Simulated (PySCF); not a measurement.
# BHF2 (SMILES FBF) at 6 levels

We compute a comparison of 6 runs (HF/STO-3G, HF/3-21G, B3LYP/def2-TZVPP, CAM-B3LYP/def2-TZVPP, M06-L/def2-TZVPP, wB97X/def2-TZVPP) of BHF2. Input form: a Python script.

The results are computed with PySCF 2.14.0.

2 further runs of the same task are left out: 2 set aside as unsound or not needed. Runs told in other sessions of the task aren't counted.

## 1. The molecule

BHF2: 4 atoms, total charge 0, spin state singlet. SMILES: `FBF`. The coordinates come from a PBE0-D4/def2-TZVP relaxation.

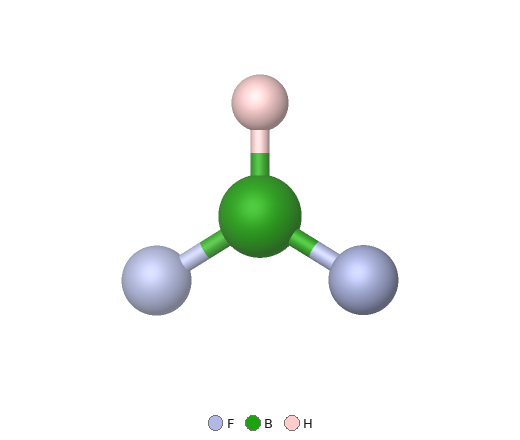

The structure, seen from a chosen angle (fluorine light blue, boron green, hydrogen pink).

## 2. A single-point energy at HF/STO-3G (run 1)

Input file run.py:

```python
from pyscf import gto, scf

mol = gto.Mole()
mol.atom = '''
F    1.154300   0.456900  -0.361900
B   -0.001900  -0.031000   0.025200
F   -1.095400   0.528700  -0.438900
H   -0.057000  -0.954600   0.775600
'''
mol.spin = 0
mol.basis = 'sto-3g'
mol.charge = 0
mol.max_memory = 1860
mol.verbose = 3
mol.build()

mf = scf.RHF(mol)
mf.conv_tol = 1e-10
mf.kernel()
if not mf.converged:
    mf = mf.newton().run(mf.mo_coeff, mf.mo_occ)

energy = mf.e_tot
print('E = %.10f Eh' % energy)
```

Launch:

```sh
$ OMP_NUM_THREADS=1 python run.py
```

The program printed:

```text
converged SCF energy = -221.134594285724
E = -221.1345942857 Eh
```

Run time: 0.48 s. Hardware: 1 thread of Arm Neoverse V2, shared host; peak memory 0.099 GiB.

## 3. The energy at HF/3-21G (run 2)

Input file job.py:

```python
from pyscf import gto, scf

mol = gto.Mole()
mol.atom = '''
F      1.154300     0.456900    -0.361900
B     -0.001900    -0.031000     0.025200
F     -1.095400     0.528700    -0.438900
H     -0.057000    -0.954600     0.775600
'''
mol.verbose = 3
mol.max_memory = 1860
mol.basis = '3-21g'
mol.build()

hf = scf.RHF(mol)
hf.conv_tol = 1e-10
hf.kernel()
if not hf.converged:
    hf = hf.newton().run(hf.mo_coeff, hf.mo_occ)

e_tot = hf.e_tot
print('E = %.10f Eh' % e_tot)
```

Launch:

```sh
$ OMP_NUM_THREADS=1 python job.py
```

The program printed:

```text
converged SCF energy = -223.0597596462
E = -223.0597596462 Eh
```

Wall time 0.48 s (1 thread of Arm Neoverse V2, shared host); peak memory 0.099 GiB.

Runs 3 to 4 aren't shown in full; the table further down has their settings and results.

## 4. The energy at M06-L/def2-TZVPP (run 5)

Input file calc.py:

```python
# FBF
from pyscf import gto, dft

molecule = gto.M(
    atom='''
F        1.154300       0.456900      -0.361900
B       -0.001900      -0.031000       0.025200
F       -1.095400       0.528700      -0.438900
H       -0.057000      -0.954600       0.775600
''',
    verbose=3,
    basis='def2-tzvpp',
    max_memory=1860,
)

calc0 = dft.RKS(molecule)
calc0.xc = 'm06-l'
calc0.grids.level = 5
calc0.conv_tol = 1e-10
calc0.kernel()
if not calc0.converged:
    calc0 = calc0.newton().run(calc0.mo_coeff, calc0.mo_occ)

e_tot = calc0.e_tot
print('E = %.10f Eh' % e_tot)
```

Launch:

```sh
$ OMP_NUM_THREADS=1 python calc.py
```

The program printed:

```text
converged SCF energy = -225.311410294619
E = -225.3114102946 Eh
```

It took 24 s on 1 thread of Arm Neoverse V2, shared host; peak memory 0.59 GiB.

## 5. The energy at wB97X/def2-TZVPP (run 6)

Input file input.py:

```python
# FBF
from pyscf import gto, dft

mol = gto.M(
    atom='''
F        1.154300       0.456900      -0.361900
B       -0.001900      -0.031000       0.025200
F       -1.095400       0.528700      -0.438900
H       -0.057000      -0.954600       0.775600
''',
    spin=0,
    basis='def2-tzvpp',
    max_memory=1860,
    verbose=4,
)

mf = dft.RKS(mol, xc='wb97x')
mf.conv_tol = 1e-10
mf.grids.level = 5
mf.kernel()
if not mf.converged:
    mf = mf.newton().run(mf.mo_coeff, mf.mo_occ)

e_tot = mf.e_tot
print('E = %.10f Eh' % e_tot)
```

Launch:

```sh
$ OMP_NUM_THREADS=1 python input.py
```

The program printed:

```text
PySCF version 2.14.0

[... 71 lines left out ...]
converged SCF energy = -225.298244227828
E = -225.2982442278 Eh
```

Wall time 17 s (1 thread of Arm Neoverse V2, shared host); peak memory 0.54 GiB.

## 6. All runs side by side

| run | level | integration grid | energy (Eh) | dipole moment (D) | HOMO energy (eV) | LUMO energy (eV) | wall time |
| --- | --- | --- | --- | --- | --- | --- | --- |
| 1 | HF/STO-3G | – | -221.134594 | 0.34 | -11.59 | 8.42 | 0.48 s |
| 2 | HF/3-21G | – | -223.059760 | 1.20 | -15.02 | 4.04 | 0.48 s |
| 3 | B3LYP/def2-TZVPP | 5 | -225.357023 | 0.89 | -10.64 | -0.63 | 11 s |
| 4 | CAM-B3LYP/def2-TZVPP | 5 | -225.292522 | 0.93 | -12.43 | 0.71 | 17 s |
| 5 | M06-L/def2-TZVPP | 5 | -225.311410 | 0.69 | -9.40 | -0.85 | 24 s |
| 6 | wB97X/def2-TZVPP | 5 | -225.298244 | 0.91 | -13.43 | 2.02 | 17 s |

## 7. Results

```
            quantity          value
 run 6: total energy  -225.29824 Eh
run 6: dipole moment         0.91 D
  run 6: HOMO energy      -13.43 eV
  run 6: LUMO energy        2.02 eV
run 6: HOMO–LUMO gap       15.45 eV
```

In words: The dipole moment (its size) runs from 0.34 D (HF/STO-3G) to 1.20 D (HF/3-21G). The HOMO–LUMO gap runs from 8.55 eV (M06-L/def2-TZVPP) to 20.00 eV (HF/STO-3G). The two ends differ in method and basis. Totals of different functionals can't be ranked against each other. In run 1 the basis is minimal, so the values are rough. All runs together took 70 s, the longest 24 s.
